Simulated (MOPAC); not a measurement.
# PM6-ORG run of C2H2ClN (SMILES ClC1=CN1)

Aim: the adiabatic ionisation energy of C2H2ClN at PM6-ORG, from 2 runs. 

Program for the calculation: MOPAC 23.2.5.

3 further runs of the same task are left out: 3 set aside as unsound or not needed.

## 1. The system as given

C2H2ClN: 6 atoms, total charge 0, spin state singlet. As SMILES, `ClC1=CN1`. All atoms were displaced at random from a relaxed shape. The run starts from this shape.

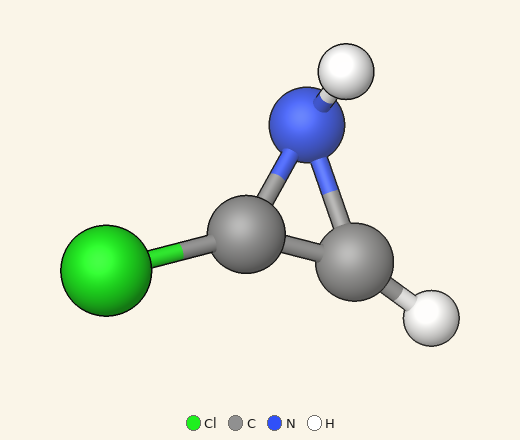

The structure, seen from a chosen angle (chlorine green, carbon grey, nitrogen blue, hydrogen white).

## 2. A structure relaxation at PM6-ORG

Contents of mol.mop:

```
GRADIENTS GNORM=0.01 DISP PRECISE CYCLES=300 PM6-ORG AUX(PRECISION=6) THREADS=1
C2H2ClN charge 0

Cl     0.083236     2.198178     0.586428
C      0.052004     0.575523     0.210123
C      0.499986    -0.614800     0.265349
N     -0.896872    -0.399403    -0.338892
H      1.088559    -1.459205     0.581340
H     -0.791737    -0.353838    -1.362861
```

Launch:

```bash
$ mopac mol.mop
```

mol.out:

```text
MOPAC v23.2.5
PM6-ORG CALCULATION RESULTS
[...]
 *  GNORM      - EXIT WHEN GRADIENT NORM DROPS BELOW 0.010
[...]
           Empirical Formula: C2 H2 N Cl  =     6 atoms
      MOLECULAR POINT GROUP   :   C1
[...]
 CYCLE:     1 TIME:   0.008 TIME LEFT:  2.00D  GRAD.:   338.664 HEAT:  93.37309
[...]
 CYCLE:    21 TIME:   0.004 TIME LEFT:  2.00D  GRAD.:     0.007 HEAT:  81.94061
[...]
     SCF FIELD WAS ACHIEVED
[...]
     *    WARNING - An energy term is incorrect or missing!
     *    FINAL HEAT OF FORMATION     =     81.94061 KCAL/MOL
     *    SUM OF CONTRIBUTIONS TO HoF =     81.89012 KCAL/MOL
     *                     DIFFERENCE =      0.05048 KCAL/MOL
          TOTAL ENERGY            =       -711.70352 EV
          ELECTRONIC ENERGY       =      -1905.54307 EV
          CORE-CORE REPULSION     =       1193.83956 EV
          COSMO AREA              =         99.39 SQUARE ANGSTROMS
          COSMO VOLUME            =         82.44 CUBIC ANGSTROMS
          GRADIENT NORM           =          0.00706          =       0.00288 PER ATOM
          IONIZATION POTENTIAL    =          9.116272 EV
          HOMO LUMO ENERGIES (EV) =         -9.116  0.204
          NO. OF FILLED LEVELS    =         11
          MOLECULAR WEIGHT        =         75.4975         POINT GROUP:  C1
[...]
                             CARTESIAN COORDINATES
   1   Cl        0.077317518     2.190724119     0.565888513
   2    C        0.047624795     0.607684752     0.265332402
   3    C        0.463270141    -0.648700927     0.270699069
   4    N       -0.851841098    -0.382789613    -0.348357499
   5    H        1.109924222    -1.457176336     0.495380156
   6    H       -0.804005814    -0.367587277    -1.328854429
           Empirical Formula: C2 H2 N Cl  =     6 atoms
      MOLECULAR POINT GROUP   :   C1
[...]
              NET ATOMIC CHARGES AND DIPOLE CONTRIBUTIONS
  ATOM NO.   TYPE          CHARGE      No. of ELECS.   s-Pop       p-Pop       d-Pop
    1         Cl           0.059473        6.9405     1.95149     4.98090     0.00814
    2          C          -0.067803        4.0678     1.02264     3.04516
    3          C           0.005478        3.9945     1.04781     2.94671
    4          N          -0.264542        5.2645     1.80348     3.46107
    5          H           0.124818        0.8752     0.87518
    6          H           0.142576        0.8574     0.85742
 DIPOLE           X         Y         Z       TOTAL
 POINT-CHG.     1.216    -0.228    -0.088     1.240
 HYBRID         0.548    -0.178    -0.817     1.000
 SUM            1.764    -0.406    -0.906     2.024
[...]
 * JOB ENDED NORMALLY *
[...]
```

Run time: 0.1 s. Hardware: 1 thread of Intel Xeon 6975P-C (Granite Rapids), shared host.

Step by step:

| step | energy from the first frame kept (eV) | largest force (eV/Å) |
| --- | --- | --- |
| 0 | 0.0000 | 10.5404 |
| 1 | -0.3284 | 3.8760 |
| 2 | -0.4530 | 1.7142 |
| 3 | -0.4609 | 4.5621 |
| 4 | -0.4844 | 1.3365 |
| 5 | -0.4899 | 0.6820 |
| 6 | -0.4921 | 0.8977 |
| 7 | -0.4949 | 0.1444 |
| 8 | -0.4953 | 0.1355 |
| 9 | -0.4955 | 0.0441 |
| 10 | -0.4957 | 0.0457 |
| 11 | -0.4958 | 0.0122 |
| 12 | -0.4958 | 0.0097 |
| 13 | -0.4958 | 0.0104 |
| 14 | -0.4958 | 0.0037 |
| 15 | -0.4958 | 0.0015 |
| 16 | -0.4958 | 0.0015 |
| 17 | -0.4958 | 0.0008 |
| 18 | -0.4958 | 0.0006 |
| 19 | -0.4958 | 0.0002 |
| 20 | -0.4958 | 0.0002 |

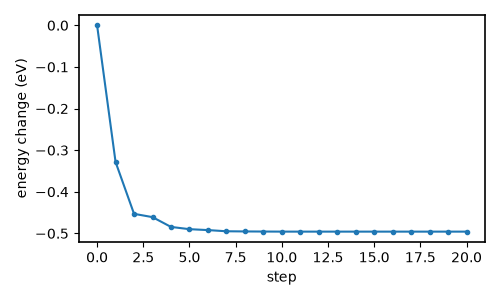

Energy along the run.

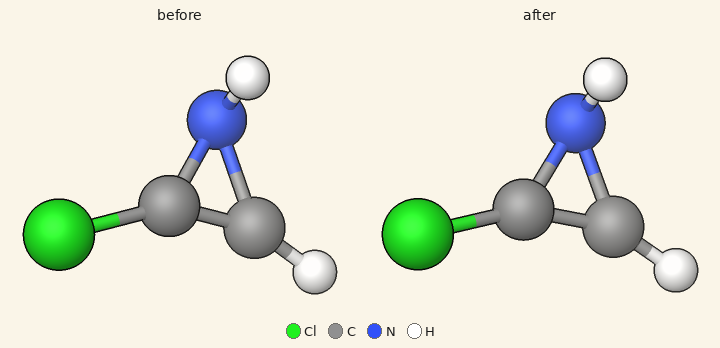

Before and after, at one scale.

After the run. Bond lengths: Cl1–C2 1.612 Å, C2–C3 1.323 Å, C2–N4 1.472 Å, C3–N4 1.478 Å, C3–H5 1.059 Å, N4–H6 0.982 Å. Angles: Cl1–C2–C3 157.8°, Cl1–C2–N4 138.6°, C3–C2–N4 63.6°, C2–C3–N4 63.1°, C2–N4–C3 53.3°, C2–C3–H5 156.5°, N4–C3–H5 140.3°, C2–N4–H6 112.1°, C3–N4–H6 112.2°.

## 3. The doublet cation: a structure relaxation at PM6-ORG

Contents of run.mop:

```
DOUBLET DISP GNORM=0.05 UHF CHARGE=1 CYCLES=300 PM6-ORG AUX(PRECISION=6) THREADS=1
optimise of C2H2ClN

Cl     0.077318 +1     2.190724 +1     0.565889 +1
C      0.047625 +1     0.607685 +1     0.265332 +1
C      0.463270 +1    -0.648701 +1     0.270699 +1
N     -0.851841 +1    -0.382790 +1    -0.348357 +1
H      1.109924 +1    -1.457176 +1     0.495380 +1
H     -0.804006 +1    -0.367587 +1    -1.328854 +1
```

Launch:

```bash
$ mopac run.mop
```

run.out:

```text
MOPAC v23.2.5
PM6-ORG CALCULATION RESULTS
[...]
 *  GNORM      - EXIT WHEN GRADIENT NORM DROPS BELOW 0.050
[...]
           Empirical Formula: C2 H2 N Cl  =     6 atoms
      MOLECULAR POINT GROUP   :   C1
[...]
 CYCLE:     1 TIME:   0.008 TIME LEFT:  2.00D  GRAD.:   180.617 HEAT:  285.0210
[...]
 CYCLE:    45 TIME:   0.000 TIME LEFT:  2.00D  GRAD.:     0.041 HEAT:  266.3613
[...]
     SCF FIELD WAS ACHIEVED
[...]
                              SUM =        266.36134 KCAL/MOL = FINAL HEAT OF FORMATION
          TOTAL ENERGY            =       -703.74540 EV
          ELECTRONIC ENERGY       =      -1908.16833 EV
          CORE-CORE REPULSION     =       1204.42293 EV
          COSMO AREA              =         98.28 SQUARE ANGSTROMS
          COSMO VOLUME            =         80.93 CUBIC ANGSTROMS
          GRADIENT NORM           =          0.04150          =       0.01694 PER ATOM
          IONIZATION POTENTIAL    =         15.171164 EV
          ALPHA SOMO LUMO (EV)    =        -15.171 -6.725
          BETA  SOMO LUMO (EV)    =        -16.694 -6.657
          NO. OF ALPHA ELECTRONS  =         11
          NO. OF BETA  ELECTRONS  =         10
          MOLECULAR WEIGHT        =         75.4975         POINT GROUP:  C1
[...]
                             CARTESIAN COORDINATES
   1   Cl        0.069347509     2.176219108     0.577546964
   2    C        0.029462518     0.636847365     0.251542486
   3    C        0.446272140    -0.670327817     0.288436170
   4    N       -0.709116018    -0.328068510    -0.413540859
   5    H        1.092695643    -1.486515980     0.564368278
   6    H       -1.150187708    -0.482227695    -1.237615594
           Empirical Formula: C2 H2 N Cl  =     6 atoms
      MOLECULAR POINT GROUP   :   C1
[...]
              NET ATOMIC CHARGES AND DIPOLE CONTRIBUTIONS
  ATOM NO.   TYPE          CHARGE      No. of ELECS.   s-Pop       p-Pop       d-Pop
    1         Cl           0.314205        6.6858     1.96570     4.71050     0.00959
    2          C           0.077927        3.9221     1.06595     2.85613
    3          C           0.110756        3.8892     1.07508     2.81416
    4          N           0.028752        4.9712     1.58322     3.38803
    5          H           0.188058        0.8119     0.81194
    6          H           0.280302        0.7197     0.71970
 DIPOLE           X         Y         Z       TOTAL
 POINT-CHG.    -0.191    -3.336    -1.398     3.622
 HYBRID        -0.250    -0.246    -0.762     0.839
 SUM           -0.441    -3.582    -2.160     4.206
[...]
                    (S**2)  =    0.776951
[...]
 * JOB ENDED NORMALLY *
[...]
```

Wall time 0.16 s (1 thread of Intel Xeon 6975P-C (Granite Rapids), shared host).

The path in brief:

| step | energy from the first frame kept (eV) | largest force (eV/Å) |
| --- | --- | --- |
| 0 | 0.0000 | 5.2785 |
| 2 | -0.3105 | 5.9253 |
| 4 | -0.5793 | 2.7064 |
| 6 | -0.7443 | 1.1883 |
| 8 | -0.8006 | 0.2894 |
| 10 | -0.8075 | 0.0820 |
| 12 | -0.8086 | 0.0583 |
| 14 | -0.8090 | 0.0192 |
| 16 | -0.8091 | 0.0214 |
| 18 | -0.8091 | 0.0056 |
| 20 | -0.8091 | 0.0034 |
| 22 | -0.8091 | 0.0058 |
| 24 | -0.8091 | 0.0018 |
| 26 | -0.8091 | 0.0085 |
| 28 | -0.8091 | 0.0016 |
| 30 | -0.8091 | 0.0033 |
| 32 | -0.8091 | 0.0030 |
| 34 | -0.8091 | 0.0051 |
| 36 | -0.8092 | 0.0102 |
| 38 | -0.8092 | 0.0026 |
| 40 | -0.8092 | 0.0020 |
| 42 | -0.8092 | 0.0083 |
| 44 | -0.8092 | 0.0011 |

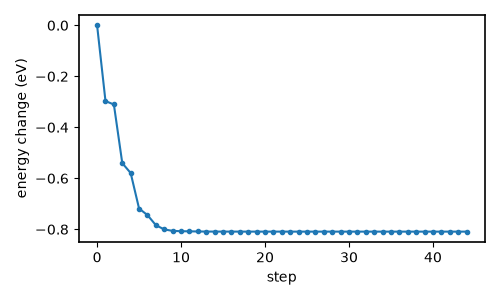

Energy along the run.

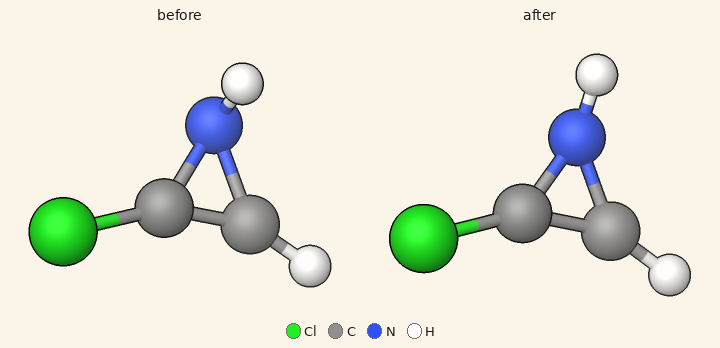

Before and after, at one scale.

After the run. Bond lengths: Cl1–C2 1.574 Å, C2–C3 1.373 Å, C2–N4 1.385 Å, C3–N4 1.395 Å, C3–H5 1.077 Å, N4–H6 0.947 Å. Angles: Cl1–C2–C3 156.7°, Cl1–C2–N4 142.6°, C3–C2–N4 60.8°, C2–C3–N4 60.1°, C2–N4–C3 59.2°, C2–C3–H5 155.6°, N4–C3–H5 144.3°, C2–N4–H6 141.2°, C3–N4–H6 141.6°.

## 4. Results

Level: PM6-ORG.

| quantity | value |
| --- | --- |
| run 1, PM6-ORG: total energy at the end | -26.15462 Eh |
| run 1, PM6-ORG: dipole moment | 2.02 D |
| run 1, PM6-ORG: HOMO energy | -9.12 eV |
| run 1, PM6-ORG: LUMO energy | 0.20 eV |
| run 1, PM6-ORG: HOMO–LUMO gap | 9.32 eV |
| run 1, PM6-ORG: dispersion energy | -21.94 kJ/mol |
| run 1, PM6-ORG: heat of formation | 81.9 kcal/mol |
| doublet cation: total energy at the end | -25.86217 Eh |
| doublet cation: HOMO energy (over α and β) | -15.17 eV |
| doublet cation: LUMO energy (over α and β) | -6.72 eV |
| doublet cation: dispersion energy | -17.93 kJ/mol |
| doublet cation: heat of formation | 266.4 kcal/mol |
| doublet cation: ⟨S²⟩ | 0.777 |
| adiabatic ionisation energy (to the doublet cation, no zero-point term) | 7.997 eV |

In words: The adiabatic ionisation energy (to the doublet cation, no zero-point term) is 8.00 eV (184 kcal/mol). The optimisation (run 1, PM6-ORG) took 20 steps and changed the energy by -0.496 eV. The optimisation (doublet cation) took 44 steps and changed the energy by -0.809 eV.
